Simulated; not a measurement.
In doubt: masses and optical values from hybrid runs of this build are listed as unsure (in some of the runs), which bears on the screening that GW takes from such a start.

The crystal is MoS2 (2H monolayer).

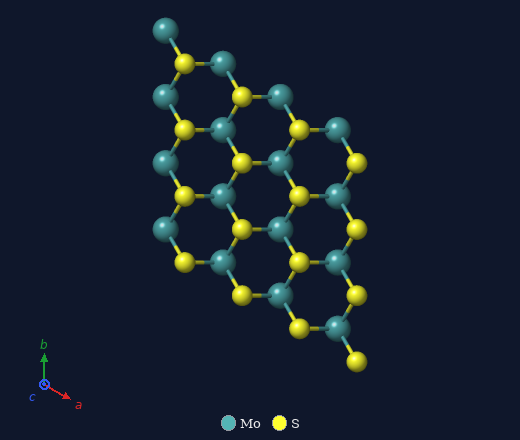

The structure (molybdenum teal, sulfur yellow). 4×4×1 cells are drawn.

The cell holds 3 atoms: 1 Mo and 2 S. Its edges and angles: a = 3.117 Å, b = 3.117 Å, c = 29.500 Å, α = 90.0°, β = 90.0°, γ = 120.0°. Vacuum lies along c.

```xyz
3
Lattice="3.1167 0.0000 0.0000 -1.5583 2.6991 0.0000 0.0000 0.0000 29.5000" Properties=species:S:1:pos:R:3
Mo    0.0000    1.7994   14.7500
S     1.5583    0.8997   16.3143
S     1.5583    0.8997   13.1857
```

The structure was relaxed with PBEsol-D3(BJ). The runs that relaxed it are not among those shown. PAW set soft_2, made with PBE.

Gaps computed with an electronic-structure code without a self-energy: HSE06 2.39 eV.

Q: Estimate the G0W0@HSE06 gap with 9×9×1 mesh, 223 empty bands, screening to 54 eV, default PAW files.

About 2.92 eV: on its mesh the run moves the gap from 2.39 eV by +0.52 eV. Bands and cutoff are finite, so the gap is not at the basis limit. The miss can reach some tenths of an eV and take either sign; the mesh is an error of its own. The mesh in the plane is coarse for a sheet; gap and any exciton binding can still move on denser ones. The many-body steps are scalar-relativistic: spin-orbit coupling is not in them.

Run times and hardware (HSE06, MoS2, 3 atoms, k-mesh 9×9×1, cutoff 420 eV), all on 1 × NVIDIA H100 80GB HBM3 (shared by up to 6 runs) with 3 threads of AMD EPYC 7R13 (Zen 3), shared host:

| run | empty bands | screening cutoff | frequencies | wall time |
| --- | --- | --- | --- | --- |
| SCF and bands | – | – | – | 14 s |
| G0W0 | 223 | 54 eV | contour deformation | 45 s |

[Paths, hosts, dates, memory and timing lines, banners, echoed tables and standing remarks are left out of the program output.]

[Logs are printed without paths, hosts, clocks, repeated set-up lines and the standing remarks that a program may print on its own settings, such as how far it seeks lower states.]

[Runs of the session that timed out or met a known fault of the program may be left out.]

[Cells called generated may have been cut or substituted from an entry of the Crystallography Open Database or the Materials Project.]

[Hosts, paths, dates, database ids (printed as entryN), source tags and the programs' standing remarks are cut or masked in the printed files.]
